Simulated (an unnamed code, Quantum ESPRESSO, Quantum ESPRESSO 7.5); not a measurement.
## Ballistic transmission: vacuum gap of 5.0 Å between two Pd(100) faces

Wanted: the transmission near the Fermi level and the conductance of this junction: vacuum gap of 5.0 Å between two Pd(100) faces.

Main program and level: Quantum ESPRESSO 7.5; plane-wave DFT, PBE, GBRV ultrasoft pseudopotentials (cross-check by the unnamed code with PAW datasets).

## 1. The structure

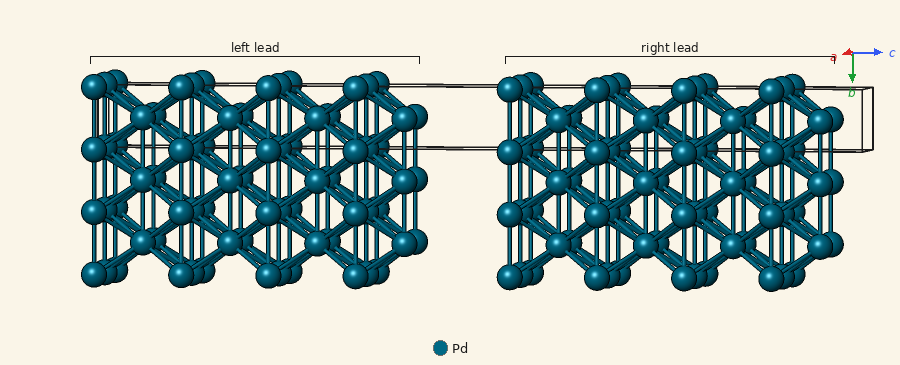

Start, viewed from the side, with the c axis across the page; palladium blue. 2×3×1 cells are drawn. Some periodic images of atoms are drawn too.

The cell holds 16 atoms: 16 Pd. Its edges and angles: a = 2.786 Å, b = 2.786 Å, c = 34.550 Å, α = 90.0°, β = 90.0°, γ = 90.0°. It derives from Pd. Regions: left lead, 8 atoms (8 Pd); right lead, 8 atoms (8 Pd). The structure is stacked along c, and the current runs across the ab planes.

## 2. Self-consistent run

One periodic cell holds a stretch of lead, the junction and more lead; the atoms stay as built.

The input, scf.in:

```
&control
  prefix = 'scf'
  outdir = './out'
  pseudo_dir = './pseudo'
  calculation = 'scf'
  tprnfor = .true.
/
&system
  ibrav = 0
  nat = 16
  ntyp = 1
  ecutwfc = 40
  ecutrho = 200
  occupations = 'smearing'
  smearing = 'mv'
  degauss = 0.01
/
&electrons
  conv_thr = 1e-07
  mixing_beta = 0.25
  electron_maxstep = 120
  mixing_mode = 'local-TF'
/
ATOMIC_SPECIES
  Pd  106.4200  pd_pbe_v1.4.uspp.F.UPF
CELL_PARAMETERS angstrom
  2.78600071787500 0.00000000000000 0.00000000000000
  0.00000000000000 2.78600071787500 0.00000000000000
  0.00000000000000 0.00000000000000 34.55000000000000
ATOMIC_POSITIONS crystal
  Pd  0.000000000000 0.000000000000 0.000000000000
  Pd  0.500000000000 0.500000000000 0.057018813314
  Pd  0.000000000000 0.000000000000 0.114037626628
  Pd  0.500000000000 0.500000000000 0.171056439942
  Pd  0.000000000000 0.000000000000 0.228075253256
  Pd  0.500000000000 0.500000000000 0.285094066570
  Pd  0.000000000000 0.000000000000 0.342112879884
  Pd  0.500000000000 0.500000000000 0.399131693198
  Pd  0.000000000000 0.000000000000 0.543849493488
  Pd  0.500000000000 0.500000000000 0.600868306802
  Pd  0.000000000000 0.000000000000 0.657887120116
  Pd  0.500000000000 0.500000000000 0.714905933430
  Pd  0.000000000000 0.000000000000 0.771924746744
  Pd  0.500000000000 0.500000000000 0.828943560058
  Pd  0.000000000000 0.000000000000 0.885962373372
  Pd  0.500000000000 0.500000000000 0.942981186686
K_POINTS automatic
  9 9 1 0 0 0
```

Run with:

```
$ OMP_NUM_THREADS=1 mpirun -n 4 pw.x -nk 4 -in scf.in > scf.out
```

The log of the run:

```text
Program PWSCF v.7.5 starts
[citation notice left out]

     Parallel version (MPI & OpenMP), running on       4 processor cores
     Number of MPI processes:                 4
     Threads/MPI process:                     1

     MPI processes distributed on     1 nodes
[...]
Current dimensions of program PWSCF are:
     Max number of different atomic species (ntypx) = 10
     Max number of k-points (npk) =  40000
     Max angular momentum in pseudopotentials (lmaxx) =  4
     Message from routine setup:
     using ibrav=0 with symmetry is DISCOURAGED, use correct ibrav instead

     K-points division:     npool     =       4
     Subspace diagonalization in iterative solution of the eigenvalue problem:
     a serial algorithm will be used

     G-vector sticks info
     --------------------
     sticks:   dense  smooth     PW     G-vecs:    dense   smooth      PW
     Sum         437     349    109                86417    61835   10799

     Using Slab Decomposition

     bravais-lattice index     =            0
     lattice parameter (alat)  =       5.2648  a.u.
     unit-cell volume          =    1809.7021 (a.u.)^3
     number of atoms/cell      =           16
     number of atomic types    =            1
     number of electrons       =       256.00
     number of Kohn-Sham states=          154
     kinetic-energy cutoff     =      40.0000  Ry
     charge density cutoff     =     200.0000  Ry
     scf convergence threshold =      1.0E-07
     mixing beta               =       0.2500
     number of iterations used =            8  local-TF  mixing
     Exchange-correlation=  SLA  PW   PBX  PBC
                           (   1   4   3   4   0   0   0)

     celldm(1)=   5.264778  celldm(2)=   0.000000  celldm(3)=   0.000000
     celldm(4)=   0.000000  celldm(5)=   0.000000  celldm(6)=   0.000000

     crystal axes: (cart. coord. in units of alat)
               a(1) = (   1.000000   0.000000   0.000000 )
               a(2) = (   0.000000   1.000000   0.000000 )
               a(3) = (   0.000000   0.000000  12.401289 )

     reciprocal axes: (cart. coord. in units 2 pi/alat)
               b(1) = (  1.000000  0.000000  0.000000 )
               b(2) = (  0.000000  1.000000  0.000000 )
               b(3) = (  0.000000  0.000000  0.080637 )

     PseudoPot. # 1 for Pd read from file:
     ./pseudo/pd_pbe_v1.4.uspp.F.UPF
     Pseudo is Ultrasoft + core correction, Zval = 16.0
     Generated by new atomic code, or converted to UPF format
     Using radial grid of  887 points,  6 beta functions with:
                l(1) =   0
                l(2) =   0
                l(3) =   1
                l(4) =   1
                l(5) =   2
                l(6) =   2
     Q(r) pseudized with  8 coefficients,  rinner =    1.130   1.130   1.130
                                                       1.130   1.130

     atomic species   valence    mass     pseudopotential
     Pd               16.00   106.42000     Pd( 1.00)

      8 Sym. Ops. (no inversion) found

   Cartesian axes

     site n.     atom                  positions (alat units)
         1        Pd     tau(   1) = (   0.0000000   0.0000000   0.0000000  )
         2        Pd     tau(   2) = (   0.5000000   0.5000000   0.7071068  )
         3        Pd     tau(   3) = (   0.0000000   0.0000000   1.4142136  )
         4        Pd     tau(   4) = (   0.5000000   0.5000000   2.1213203  )
         5        Pd     tau(   5) = (   0.0000000   0.0000000   2.8284271  )
         6        Pd     tau(   6) = (   0.5000000   0.5000000   3.5355339  )
         7        Pd     tau(   7) = (   0.0000000   0.0000000   4.2426407  )
         8        Pd     tau(   8) = (   0.5000000   0.5000000   4.9497475  )
         9        Pd     tau(   9) = (   0.0000000   0.0000000   6.7444347  )
        10        Pd     tau(  10) = (   0.5000000   0.5000000   7.4515415  )
        11        Pd     tau(  11) = (   0.0000000   0.0000000   8.1586483  )
        12        Pd     tau(  12) = (   0.5000000   0.5000000   8.8657551  )
        13        Pd     tau(  13) = (   0.0000000   0.0000000   9.5728619  )
        14        Pd     tau(  14) = (   0.5000000   0.5000000  10.2799686  )
        15        Pd     tau(  15) = (   0.0000000   0.0000000  10.9870754  )
        16        Pd     tau(  16) = (   0.5000000   0.5000000  11.6941822  )

     number of k points=    15  Marzari-Vanderbilt smearing, width (Ry)=  0.0100
                       cart. coord. in units 2pi/alat
        k(    1) = (   0.0000000   0.0000000   0.0000000), wk =   0.0246914
        k(    2) = (   0.0000000   0.1111111   0.0000000), wk =   0.0987654
        k(    3) = (   0.0000000   0.2222222   0.0000000), wk =   0.0987654
        k(    4) = (   0.0000000   0.3333333   0.0000000), wk =   0.0987654
        k(    5) = (   0.0000000   0.4444444   0.0000000), wk =   0.0987654
        k(    6) = (   0.1111111   0.1111111   0.0000000), wk =   0.0987654
        k(    7) = (   0.1111111   0.2222222   0.0000000), wk =   0.1975309
        k(    8) = (   0.1111111   0.3333333   0.0000000), wk =   0.1975309
        k(    9) = (   0.1111111   0.4444444   0.0000000), wk =   0.1975309
        k(   10) = (   0.2222222   0.2222222   0.0000000), wk =   0.0987654
[...]
k(   15) = (   0.4444444   0.4444444   0.0000000), wk =   0.0987654

     Dense  grid:    86417 G-vectors     FFT dimensions: (  24,  24, 300)

     Smooth grid:    61835 G-vectors     FFT dimensions: (  24,  24, 270)

     Estimated max dynamical RAM per process >     287.57 MB

     Estimated total dynamical RAM >       1.06 GB

     Initial potential from superposition of free atoms

     starting charge     247.9999, renormalised to     256.0000

     negative rho (up, down):  1.228E+00 0.000E+00
     Starting wfcs are  192 randomized atomic wfcs

     total cpu time spent up to now is        6.5 secs

     per-process dynamical memory:   166.6 Mb

     Self-consistent Calculation

     iteration #  1     ecut=    40.00 Ry     beta= 0.25
     Davidson diagonalization with overlap
     ethr =  1.00E-02,  avg # of iterations =  3.9

     negative rho (up, down):  1.187E+00 0.000E+00

     total cpu time spent up to now is       25.1 secs

     total energy              =   -3181.32245638 Ry
     estimated scf accuracy    <      33.53214047 Ry

     iteration #  2     ecut=    40.00 Ry     beta= 0.25
[...]
negative rho (up, down):  1.154E+00 0.000E+00

[...]
total energy              =   -3178.74289968 Ry
     estimated scf accuracy    <      11.31039435 Ry

[...]
-33.7897 -33.7873 -33.5044 -33.5044 -33.4241 -33.4240 -33.3242 -33.3242
    10.0421  10.1333  10.2766  10.4670  10.6826  10.9079  11.1128  11.2586
    11.2818  11.2977  11.3515  11.3801  11.4123  11.4267  11.7378  11.7797
    11.8119  11.8206  11.8989  12.0341  12.2135  12.4221  12.6413  12.7851
    12.8362  12.8541  12.9275  12.9772  12.9976  13.0659  13.0738  13.2330
    13.2349  13.3314  13.3334  13.3893  13.3951  13.4269  13.4274  13.4341
    13.4377  13.4519  13.4586  13.4620  13.4646  13.4892  13.4897  13.5595
    13.6577  13.6605  13.7817  13.8264  13.9285  14.0047  14.0924  14.1342
    14.2339  14.2457  14.2623  14.3460  14.4415  14.4551  14.6127  14.6228
    14.7067  14.7210  14.7738  14.7940  14.8066  14.8128  14.8570  14.9041
    14.9741  14.9750  15.0316  15.1126  15.2223  15.3472  15.4827  15.5394
    15.6157  15.7316  15.7717  15.8200  15.8282  15.8698  15.8809  15.8948
    15.9371  16.7376  17.2541  18.3130  18.7841  20.0877  20.3883  21.6675
    21.8889  24.5662  24.7606  25.0605  25.2137  25.4941  25.9152  26.4906
    26.6532  26.9603

          k = 0.0000 0.3333 0.0000 (  7742 PWs)   bands (ev):

   -34.0994 -34.0975 -34.0948 -34.0896 -34.0850 -34.0796 -34.0644 -34.0589
   -34.0406 -34.0345 -34.0111 -34.0077 -33.9835 -33.9792 -33.9616 -33.9544
   -33.9401 -33.9233 -33.9032 -33.8821 -33.8747 -33.8746 -33.8662 -33.8639
   -33.8586 -33.8518 -33.8507 -33.8427 -33.8413 -33.8398 -33.8336 -33.8252
   -33.8247 -33.8241 -33.8172 -33.8170 -33.8155 -33.8092 -33.8032 -33.8018
   -33.7992 -33.7987 -33.5636 -33.5636 -33.4199 -33.4198 -33.3198 -33.3198
    10.8861  10.8888  10.9293  10.9397  10.9923  11.0148  11.0556  11.1230
    11.2287  11.3440  11.4610  11.5689  11.6486  11.6860  11.9462  11.9527
    12.3932  12.4109  12.4610  12.5442  12.6073  12.6714  12.7852  12.8433
    12.9392  13.0656  13.0872  13.1740  13.2398  13.2852  13.2860  13.2868
    13.2953  13.3276  13.3440  13.3468  13.4009  13.4012  13.4128  13.4381
    13.4426  13.4533  13.5170  13.5709  13.5787  13.5836  13.6542  13.6625
    13.7318  13.7415  13.8139  13.8452  13.8884  13.9783  14.0499  14.0521
    14.1386  14.1758  14.2665  14.3265  14.3350  14.3677  14.4885  14.5742
    14.6680  14.6720  14.7426  14.9249  15.1166  15.2390  15.2740  15.3009
    15.4059  15.4101  15.4365  15.4662  15.5202  15.5353  15.5842  15.6155
    15.6289  15.6546  15.7297  15.7506  15.8033  15.8086  15.8282  16.0924
    16.6784  17.5923  18.2221  19.3309  19.8650  21.0457  21.3454  21.6870
    22.1152  22.4413  23.1501  23.2679  23.7523  23.7893  24.0742  24.3125
    24.8106  25.2579

          k = 0.0000 0.4444 0.0000 (  7706 PWs)   bands (ev):

   -34.1312 -34.1280 -34.1278 -34.1186 -34.1174 -34.1066 -34.0964 -34.0868
   -34.0733 -34.0642 -34.0495 -34.0383 -34.0226 -34.0186 -33.9527 -33.9420
   -33.9273 -33.9095 -33.8962 -33.8928 -33.8767 -33.8740 -33.8614 -33.8614
   -33.8570 -33.8566 -33.8425 -33.8384 -33.8380 -33.8371 -33.8355 -33.8323
   -33.8292 -33.8287 -33.8287 -33.8262 -33.8221 -33.8208 -33.8167 -33.8166
   -33.8016 -33.8016 -33.6008 -33.6008 -33.4171 -33.4171 -33.3171 -33.3171
    10.8316  10.8318  10.9064  10.9074  11.0284  11.0302  11.2016  11.2018
    11.4107  11.4186  11.6419  11.6712  11.8594  11.9484  12.1829  12.1908
    12.6239  12.6478  12.6699  12.7564  12.7957  12.8308  12.8833  12.9438
    13.0166  13.0182  13.0343  13.0749  13.0920  13.0993  13.1108  13.1147
    13.1295  13.1308  13.1658  13.1894  13.1942  13.2283  13.2873  13.2951
    13.3574  13.4280  13.4351  13.4367  13.6017  13.6029  13.6591  13.6946
    13.7845  13.8004  13.9474  14.0187  14.0498  14.0924  14.1887  14.1940
    14.4220  14.4966  14.5384  14.7044  14.8195  14.9164  14.9428  15.0166
    15.1157  15.1373  15.2259  15.3066  15.3425  15.4014  15.4815  15.5189
    15.5865  15.6197  15.6524  15.6565  15.7202  15.7421  15.7758  15.7834
    16.4195  16.4934  16.7089  16.7355  16.9169  16.9766  17.0691  17.0839
    17.2462  17.8384  18.2720  18.7452  18.9418  19.1147  19.1405  19.1724
    21.0690  21.2655  22.9772  22.9889  23.2739  23.2827  23.7640  23.8995
    24.3870  24.4386

          k = 0.1111 0.1111 0.0000 (  7793 PWs)   bands (ev):

   -34.0903 -34.0868 -34.0800 -34.0622 -34.0436 -34.0205 -33.9958 -33.9709
   -33.9455 -33.9367 -33.9346 -33.9298 -33.9198 -33.9172 -33.9107 -33.9065
   -33.9030 -33.8982 -33.8901 -33.8854 -33.8843 -33.8686 -33.8675 -33.8651
   -33.8502 -33.8499 -33.8434 -33.8349 -33.8317 -33.8285 -33.8250 -33.8216
   -33.8167 -33.8157 -33.8084 -33.8044 -33.7984 -33.7948 -33.7945 -33.7890
   -33.7868 -33.7845 -33.4496 -33.4496 -33.4489 -33.4489 -33.3269 -33.3269
     9.5403   9.6629   9.8599  10.1305  10.4496  10.8063  11.0924  11.1408
    11.1667  11.2603  11.3357  11.3809  11.3973  11.4436  11.4530  11.5511
    11.5548  11.5998  11.6810  11.8253  11.9300  11.9490  11.9790  12.1383
    12.2993  12.4577  12.6036  12.7216  12.7967  12.8306  12.8359  13.2946
    13.2946  13.2988  13.3181  13.3898  13.3904  13.4121  13.4156  13.4203
    13.4264  13.4460  13.4783  13.4943  13.4984  13.6093  13.6420  13.8339
    13.8632  14.0592  14.0984  14.2383  14.2644  14.3044  14.3105  14.3301
    14.3522  14.3649  14.4044  14.4362  14.5365  14.5530  14.5795  14.6782
    14.6794  14.7692  14.7730  14.7806  14.8326  14.8616  14.9544  15.0012
    15.0658  15.1432  15.1779  15.2779  15.3316  15.3594  15.3657  15.4103
    15.4107  15.4697  15.4733  15.6447  15.7299  15.8327  15.9345  15.9709
    16.0540  16.4655  16.8259  17.6872  18.0774  19.2395  19.4600  20.5941
    20.6873  24.8040  26.4094  27.4542  27.9214  27.9354  28.1377  28.1565
    28.3996  28.4935

[...]
the Fermi energy is    15.8048 ev

!    total energy              =   -3179.12876686 Ry
     estimated scf accuracy    <       0.00000002 Ry
     smearing contrib. (-TS)   =       0.00069485 Ry
     internal energy E=F+TS    =   -3179.12946172 Ry

     The total energy is F=E-TS. E is the sum of the following terms:
     one-electron contribution =   -3297.71425148 Ry
     hartree contribution      =    1844.46663209 Ry
     xc contribution           =    -501.40040562 Ry
     ewald contribution        =   -1224.48143670 Ry

     convergence has been achieved in  15 iterations

     negative rho (up, down):  1.240E+00 0.000E+00

     Forces acting on atoms (cartesian axes, Ry/au):

     atom    1 type  1   force =     0.00000000    0.00000000   -0.00060766
     atom    2 type  1   force =     0.00000000    0.00000000   -0.00008315
     atom    3 type  1   force =     0.00000000    0.00000000   -0.00030303
     atom    4 type  1   force =     0.00000000    0.00000000    0.00057136
     atom    5 type  1   force =     0.00000000    0.00000000    0.00020976
     atom    6 type  1   force =     0.00000000    0.00000000    0.00078712
     atom    7 type  1   force =     0.00000000    0.00000000    0.00324570
     atom    8 type  1   force =     0.00000000    0.00000000   -0.00231645
     atom    9 type  1   force =     0.00000000    0.00000000    0.00230948
     atom   10 type  1   force =     0.00000000    0.00000000   -0.00325165
     atom   11 type  1   force =     0.00000000    0.00000000   -0.00078803
     atom   12 type  1   force =     0.00000000    0.00000000   -0.00021994
     atom   13 type  1   force =     0.00000000    0.00000000   -0.00059196
     atom   14 type  1   force =     0.00000000    0.00000000    0.00029701
     atom   15 type  1   force =     0.00000000    0.00000000    0.00009616
     atom   16 type  1   force =     0.00000000    0.00000000    0.00064529

     Total force =     0.005899     Total SCF correction =     0.000626
     SCF correction compared to forces is large: reduce conv_thr to get better values

[...]
=------------------------------------------------------------------------------=
   JOB DONE.
=------------------------------------------------------------------------------=
```

Wall time 3.9 min (4 MPI ranks of Arm Neoverse V1, shared host); peak memory 1.3 GiB.

Numbers from this step:

```
free energy  : -43254.2504 eV
Fermi energy : 15.80 eV
```

The program's own clock; routines nest. Time by routine:

```csv
routine,wall time (s),calls
PWSCF,232.4,1
electrons,223.2,1
c_bands,193.1,15
cegterg,178.9,60
h_psi,98.34,175
fftw,69.88,48832
vloc_psi,61.52,175
calbec,28.54,251
sum_band,25.5,15
h_psi:calbec,17.98,175
s_psi,17.86,175
add_vuspsi,17.86,175
init_run,6.42,1
wfcinit,6.02,1
```

The run needed 15 iterations to bring the estimated error under 1e-07 Ry; the largest force on any atom, held or free, is 0.08 eV/Å.

(Continued in part 2 of 4.)

[Logs are printed without paths, hosts, clocks, repeated set-up lines and the standing remarks that a program may print on its own settings, such as how far it seeks lower states.]

[Hosts, paths, dates, database ids (printed as entryN), source tags and the programs' standing remarks are cut or masked in the printed files.]

[Maps of the electrostatic potential energy from the unnamed code leave out the sawtooth potential of an applied field or a dipole correction, so their vacuum need not be flat; planar profiles and work functions include it.]
